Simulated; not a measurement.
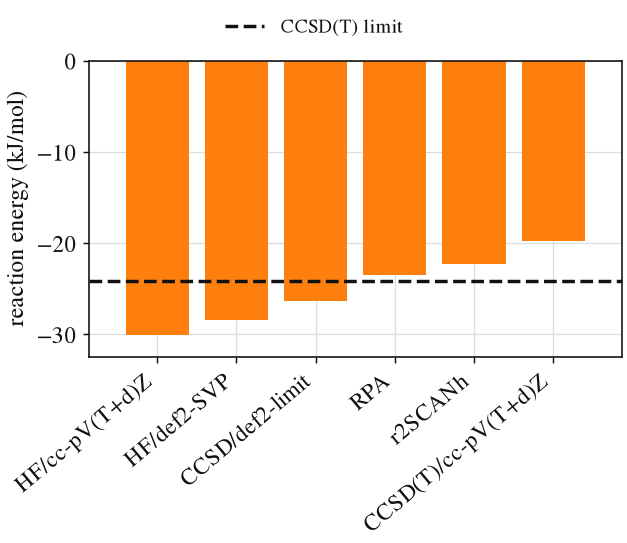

Electronic reaction energy of SiH₂O (O[SiH]) [singlet] + HF (F) → SiHF (F[SiH]) [singlet] + H₂O (O) (SMILES in brackets) at several levels (functionals in def2-TZVPP unless a basis is named), isolated molecules at PBE0-D4 triple-zeta geometries, minima by their frequencies, no zero-point or thermal terms. The line is frozen-core CCSD(T) at the basis limit (scheme: direct). RPA holds a correlation term that converges slowly with the basis, so part of the distance to the limit is basis error. The distance of HF/def2-SVP and CCSD(T)/cc-pV(T+d)Z to the limit includes basis error.

What do zero-point energy and temperature add?

Zero-point change −1.3 kJ/mol; at 298.15 K and 1 bar the CCSD(T) limit plus thermal terms gives an enthalpy of reaction of −24.7 and a free energy of −28.3 kJ/mol (harmonic PBE0-D4 modes, ideal gas).

Which level comes closest to the line (CCSD(T) limit), and which misses most?

Closest RPA (−23.5 kJ/mol), against −24.2 kJ/mol; farthest HF/cc-pV(T+d)Z (−30.1 kJ/mol).
